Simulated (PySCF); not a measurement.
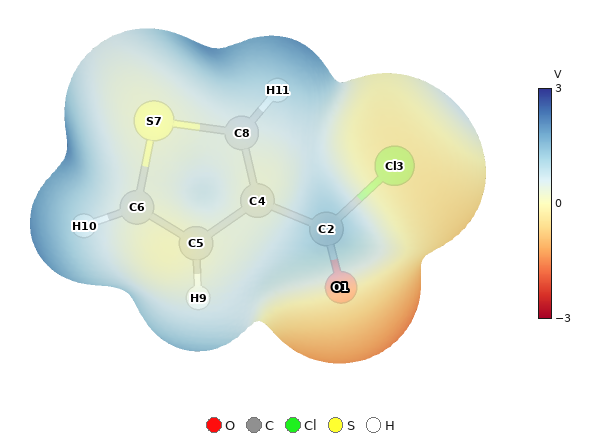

*C₅H₃ClOS (SMILES O=C(Cl)c1ccsc1). The electrostatic potential painted on the density surface at 0.004 e/bohr³, seen at a tilt; the colour scale runs from red (negative) to blue (positive).*

Geometry: GFN2-xTB.

Theory: B3LYP/def2-SVPD, SCF density, gas phase in PySCF 2.14.0.

```yaml
atoms:
  - { symbol: O, position_ang: [-2.1161, -1.6091, 0.1394] }
  - { symbol: C, position_ang: [-1.7411, -0.5084, -0.1095] }
  - { symbol: Cl, position_ang: [-2.9277, 0.7199, -0.6152] }
  - { symbol: C, position_ang: [-0.3860, -0.0005, -0.0572] }
  - { symbol: C, position_ang: [0.7049, -0.8369, 0.3295] }
  - { symbol: C, position_ang: [1.8861, -0.1814, 0.3163] }
  - { symbol: S, position_ang: [1.7056, 1.4661, -0.1651] }
  - { symbol: C, position_ang: [0.0258, 1.2756, -0.3519] }
  - { symbol: H, position_ang: [0.5741, -1.8690, 0.5966] }
  - { symbol: H, position_ang: [2.8612, -0.5543, 0.5582] }
  - { symbol: H, position_ang: [-0.5812, 2.1006, -0.6671] }
```

> Which sites attract a positive test charge, and which a negative one?

A positive charge is drawn to the negative regions and a negative charge to the positive ones. The most negative region (about −1.5 V) lies over O1, the most positive (about +2.0 V) over C6, S7, H10 and H11. Cl3 shows a σ-hole: about +0.6 V at the tip opposite its bond, against about −0.1 V on its flanks. O1 is a likely acceptor of a hydrogen bond.

> What dipole moment does the calculation give?

Its dipole moment is 3.75 D.

Timing: the TDDFT B3LYP/def2-SVPD run behind this (11 atoms in its input) took 29 s of wall time on one thread of Arm Neoverse V2, with a peak memory of 0.75 GiB. The host was shared with other jobs.
